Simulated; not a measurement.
System: GdSi₂Ag₂, space group I4/mmm (No. 139), 5 atoms in the cell.

```yaml
crystal:
  lattice:
    - [-2.07202, 2.07202, 5.42623]
    - [2.07202, -2.07202, 5.42623]
    - [2.07202, 2.07202, -5.42623]
  atoms:
    - { symbol: Gd, position: [0.00000, 0.00000, 0.00000] }
    - { symbol: Ag, position: [0.75000, 0.25000, 0.50000] }
    - { symbol: Ag, position: [0.25000, 0.75000, 0.50000] }
    - { symbol: Si, position: [0.37400, 0.37400, 0.00000] }
    - { symbol: Si, position: [0.62600, 0.62600, 0.00000] }
```

Method: DFT PBEsol, scalar-relativistic, plane waves, PAW, spin-polarised, 6×6×6 k mesh, Gaussian smearing of 0.1 eV.

How will the Gd f shell be filled?

Counting eigenvalues over 0.6 as filled, Gd has 7 filled f states (f⁷), 7 up and 0 down; the eigenvalues sum to 7.1. The small eigenvalues come from mixing with neighbours' orbitals.

The run may have settled in a state above the lowest, so this need not be the ground state. The atoms aren't at rest in this cell (largest force 2.5 eV/Å), so the relaxed material can differ. The k mesh is coarse for this system. Spin-orbit coupling is left out, which matters for Gd. Open shells can settle in several states, and this one need not be the lowest.

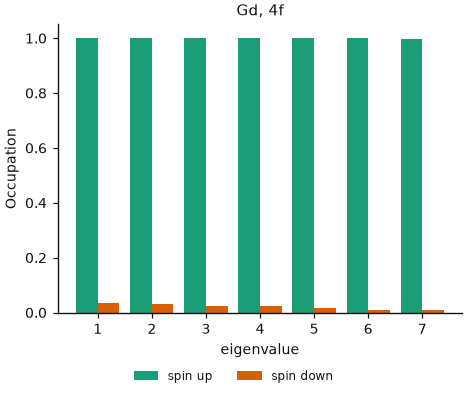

Eigenvalues of the local occupation matrix of the f shell (Löwdin-orthogonalised atomic projectors).

The PBEsol single point behind this (5 atoms in its input) took 4.1 s of wall time on 8 threads of Arm Neoverse V2, with a peak memory of 0.66 GiB. Command: `dft run input.yaml --threads 8 --pin off --max-ram 14336MiB --backend cpu --events-out ev --progress --plain --runs-dir out`. The host was shared with other jobs. The program was a development build.
